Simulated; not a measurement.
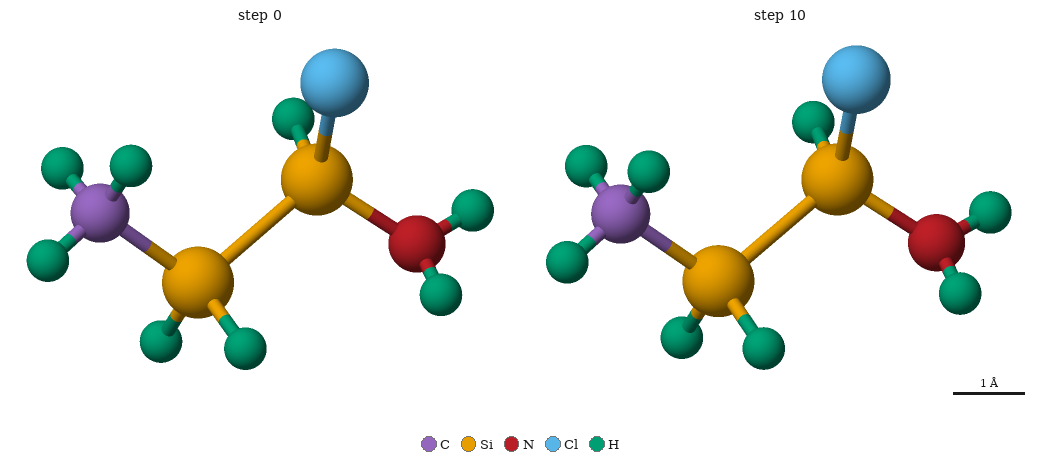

The structure of CH8ClNSi2 before (left) and after (right) a relaxation, at one scale.

A ball-and-stick model, seen at a tilt.

The start comes from PBE-D4/def2-SVP.

All numbers below come from an electronic-structure code, RKS PBE0-D4/def2-TZVP.

Input file:
```yaml
crystal:
  periodic: [false, false, false]
  atoms:
    - {symbol: C, position_ang: [-0.793595, -1.045339, 1.888536]}
    - {symbol: Si, position_ang: [0.559872, -0.719137, 0.606979]}
    - {symbol: Si, position_ang: [-0.292596, 0.572122, -1.155761]}
    - {symbol: N, position_ang: [1.013538, 1.176905, -2.122235]}
    - {symbol: Cl, position_ang: [-1.459456, 2.059276, -0.178918]}
    - {symbol: H, position_ang: [-1.262058, -0.084819, 2.183348]}
    - {symbol: H, position_ang: [-1.584843, -1.696848, 1.464845]}
    - {symbol: H, position_ang: [-0.384277, -1.537019, 2.793267]}
    - {symbol: H, position_ang: [1.148817, -2.003896, 0.079351]}
    - {symbol: H, position_ang: [1.686709, 0.089401, 1.206722]}
    - {symbol: H, position_ang: [-1.242680, -0.113583, -2.096416]}
    - {symbol: H, position_ang: [1.821642, 1.600083, -1.657260]}
    - {symbol: H, position_ang: [0.809328, 1.668056, -2.997658]}
basis:
  gaussian: {orbitals: def2-TZVP}
hamiltonian: {xc: pbe0, dispersion: d4}
relax: {f_tol: 0.005, max_steps: 150}
```

Command:
```bash
dft run in.yaml --threads 4 --pin off --events-out ev --progress --plain --max-ram 10444MiB
```

### What changed between the two?

H6 moves most after the best rigid fit: 0.11 Å. Largest moves by element: H 0.11 Å, Cl 0.10 Å, N 0.05 Å, Si 0.02 Å, C 0.02 Å. Some distances before and after: Si3–Cl5 2.128 → 2.092 Å, Si3–N4 1.734 → 1.706 Å, C1–Si2 1.892 → 1.873 Å, Si3–H11 1.503 → 1.484 Å. Over 10 geometry steps the energy falls by 6.00 kJ/mol. The largest force component goes from 0.57 to 0.0026 eV/Å. The forces were under the threshold at step 6 (counted from 0), but the run went on from there. The run took 45 s on 4 threads of AMD EPYC 7B13, on a shared host.
